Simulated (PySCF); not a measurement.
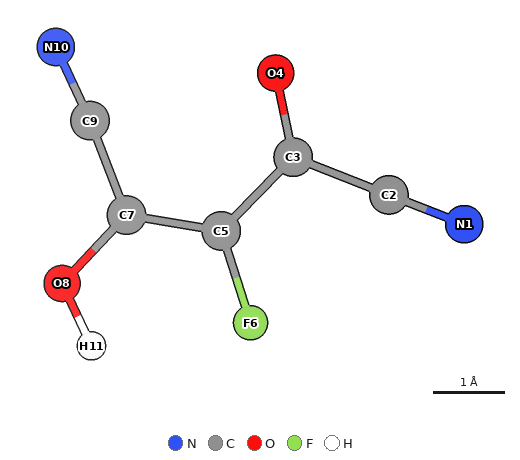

*The structure as given in the input (ball-and-stick view, seen at an oblique angle; atoms are numbered from 1 in the order of the input).*

Bond lengths as drawn: C–C 1.36 to 1.46 Å, C–F 1.36 Å, C–N 1.14 Å, C–O 1.21 to 1.33 Å and H–O 0.97 Å.

Run report: C5HFN2O2, NMR shielding calculation

The run: NMR shielding calculation of C5HFN2O2. Method and program: GIAO revPBE/pcSseg-1 NMR shielding, non-relativistic, gas phase (PySCF 2.14.0).

The geometry comes from this level: GFN2-xTB. Figures and captions count atoms from 1; the log counts them from 0 in places.

The input
```
{"job": {"kind": "nmr", "xc": "revPBE", "basis": "pcSseg-1", "grid": 1, "pop": false}, "charge": 0, "multiplicity": 1}
N      3.562250     0.401992     0.388531
C      2.508927    -0.033525     0.302879
C      1.169774    -0.593125     0.194885
O      0.941586    -1.778361     0.281304
C      0.139475     0.418036    -0.026062
F      0.532304     1.715595    -0.103974
C     -1.190820     0.165839    -0.161562
O     -2.112528     1.104260    -0.362977
C     -1.683548    -1.171611    -0.091774
N     -2.148902    -2.214883    -0.047458
H     -1.713092     1.988454    -0.399757
```

The first line tells a small driver script what to run in PySCF; the rest is the geometry in Å.

Hardware: 1 CPU thread, shared host.

Launched with:
```bash
OMP_NUM_THREADS=1 python <driver script> task.json out
```

The program's output
```
final grid: 54272 points
cycle   1  E = -550.3577113188  dE =  1.884e+00  |g| = 1.221e+00  |ddm| = 3.651e+00
cycle   2  E = -546.2797158409  dE =  4.078e+00  |g| = 3.846e+00  |ddm| = 4.692e+00
cycle   3  E = -550.1299710576  dE = -3.850e+00  |g| = 1.363e+00  |ddm| = 4.069e+00
cycle   4  E = -550.6293680448  dE = -4.994e-01  |g| = 2.582e-01  |ddm| = 1.502e+00
cycle   5  E = -550.6204821008  dE =  8.886e-03  |g| = 3.237e-01  |ddm| = 5.008e-01
cycle   6  E = -550.6431625204  dE = -2.268e-02  |g| = 1.032e-01  |ddm| = 3.151e-01
cycle   7  E = -550.6451196482  dE = -1.957e-03  |g| = 4.222e-02  |ddm| = 8.667e-02
cycle   8  E = -550.6454826825  dE = -3.630e-04  |g| = 1.159e-02  |ddm| = 4.176e-02
cycle   9  E = -550.6455137705  dE = -3.109e-05  |g| = 3.842e-03  |ddm| = 1.425e-02
cycle  10  E = -550.6455167941  dE = -3.024e-06  |g| = 2.120e-03  |ddm| = 4.830e-03
cycle  11  E = -550.6455173709  dE = -5.768e-07  |g| = 1.297e-03  |ddm| = 2.019e-03
cycle  12  E = -550.6455177681  dE = -3.972e-07  |g| = 1.595e-04  |ddm| = 1.063e-03
cycle  13  E = -550.6455177692  dE = -1.053e-09  |g| = 1.576e-04  |ddm| = 2.082e-04
cycle  14  E = -550.6455177726  dE = -3.402e-09  |g| = 8.218e-05  |ddm| = 1.800e-04
cycle  15  E = -550.6455177739  dE = -1.290e-09  |g| = 3.161e-05  |ddm| = 9.212e-05
cycle  16  E = -550.6455177740  dE = -8.868e-11  |g| = 2.833e-05  |ddm| = 3.604e-05
converged SCF energy = -550.6455177740

GIAO shielding tensors (ppm)
atom      isotropic    diamagn.    paramagn.     s11        s22        s33       span
  0 N      -52.562     339.358    -391.920   -211.684   -187.997    241.996    453.680
  1 C       70.923     261.674    -190.751    -38.121    -31.260    282.150    320.271
  2 C       27.641     245.666    -218.025    -65.034     62.865     85.093    150.127
  3 O     -270.766     399.188    -669.954   -800.530   -381.883    370.116   1170.645
  4 C       21.533     255.844    -234.311    -43.981     26.379     82.202    126.183
  5 F      309.405     473.930    -164.524    246.533    286.781    394.902    148.370
  6 C       54.252     250.748    -196.496    -26.388     70.866    118.277    144.665
  7 O      188.473     381.652    -193.179    119.022    152.438    293.960    174.938
  8 C       70.357     259.069    -188.711    -35.560    -34.883    281.516    317.077
  9 N      -80.288     339.566    -419.854   -232.129   -226.718    217.983    450.112
 10 H       25.984      30.993      -5.009     18.225     27.081     32.645     14.420
```

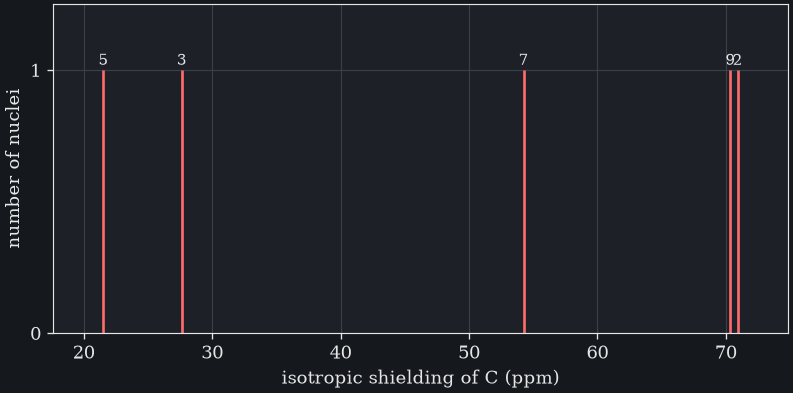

*Isotropic shieldings of the carbon nuclei in this fixed geometry, labelled by atom number; shielding grows to the right, so chemical shift grows to the left.*

The least shielded is C5 (21.5 ppm), the most shielded C2 (70.9 ppm).

Summary

| quantity | value |
| --- | --- |
| outcome | converged |
| total energy | −550.645518 hartree |
| HOMO | −7.27 eV |
| LUMO | −4.48 eV |
| dipole moment | 4.56 D |
| isotropic shielding, N | −80.3 to −52.6 ppm |
| isotropic shielding, C | 21.5 to 70.9 ppm |
| isotropic shielding, O | −270.8 to 188.5 ppm |
| isotropic shielding, F | 309.4 ppm |
| isotropic shielding, H | 26.0 ppm |
| wall time | 26 s |
| peak memory | 0.64 GiB |

Hardware: one thread of Intel Xeon at 2.8 GHz. The machine was shared with other jobs.
